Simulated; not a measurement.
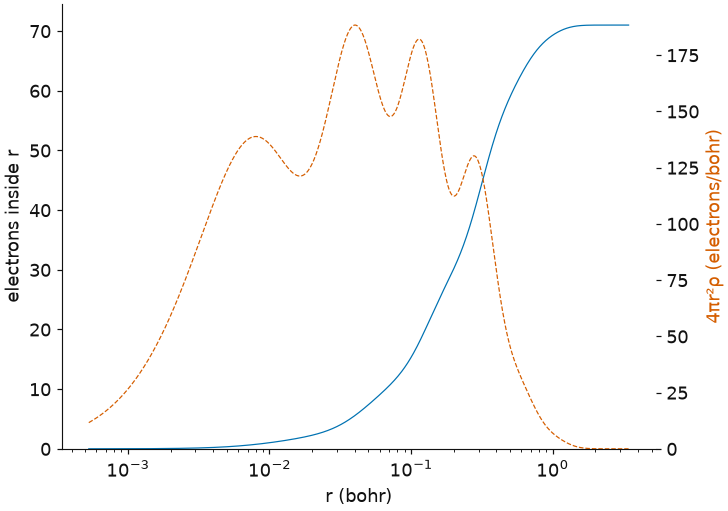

Am²⁴⁺ (Z = 95, 71 electrons); electrons: [Xe] 4f14 5d1 6s2 (high spin). Computed with the in-house radial solver: scalar-relativistic Kohn-Sham, LDA (Slater exchange, Perdew-Wang correlation), spin-polarised, spherical densities, point nucleus.

The plot shows the number of electrons inside radius r (solid) and the radial density 4πr²ρ (dashed).

Q: What does the plot show?

Answer: The count levels off at 71 electrons. Half of them lie within 0.245 bohr, 90 % within 0.638 bohr and 99 % within 1.20 bohr. The radial density has minima at 0.0164, 0.0714 and 0.200 bohr, where the count stands at 1.8, 10.8 and 30.2; these part the shells that the density resolves.

Time and hardware: the run behind this took 0.25 s of wall time on one thread (processor not recorded).
